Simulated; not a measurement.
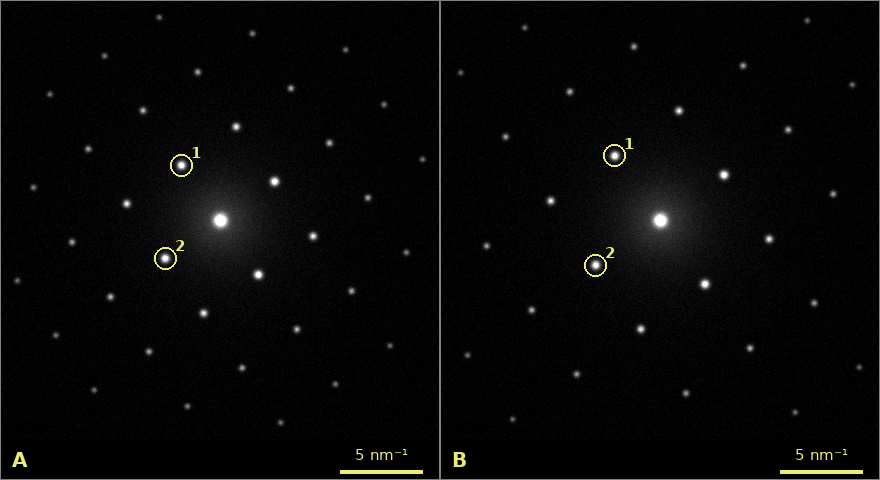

Kinematic electron diffraction patterns (200 kV, B = 0.5 Å², same scale) along [110] of the run's own cell, for the start and the end of one relaxation of Mg2B with DFT PBE, scalar-relativistic, plane waves, PAW. k mesh 18×18×18. The start is a generated model structure, and the relaxation ends in the nearest stationary point of its symmetry, not necessarily the ground state. Spot 1 is -1 1 0 and spot 2 is 0 0 1 in both.

Start structure:

```
Mg B
1.0
    -1.72282    1.72282    3.86864
     1.72282   -1.72282    3.86864
     1.72282    1.72282   -3.86864
Mg B
2 1
Direct
  0.66108 0.66108 0.00000
  0.33892 0.33892 0.00000
  0.00000 0.00000 0.00000
```

**Which pattern belongs to the start structure, and which to the relaxed one?**

A is the start: its cell gives d(1) = 2.436 Å, d(2) = 2.436 Å and an angle of 90.0°. B is the relaxed structure, with d(1) = 2.079 Å (-14.7 %), d(2) = 2.079 Å (-14.7 %) and 90.0°.

**Summarise the relaxation behind the change.**

The volume changed by +2.5 % to 15.70 Å³ an atom; with the mean shift removed, the atoms moved by up to 0.33 Å relative to the cell; the space group stayed I4/mmm (No. 139); the free energy fell by 190 meV an atom. Relaxed cell: a = 5.829 Å, b = 5.829 Å, c = 5.829 Å, α = 150.78°, β = 150.78°, γ = 41.80°.

Timing: the PBE cell relaxation behind this (3 atoms in its input) took 3 min on one thread of Intel Xeon 6975P-C (Granite Rapids), with a peak memory of 0.67 GiB. Command: `dft run input.yaml --threads 1 --pin off --max-ram 2560MiB --backend cpu --events-out ev --progress --plain --runs-dir out`. The host was shared, so the time is rough. The program was a development build.
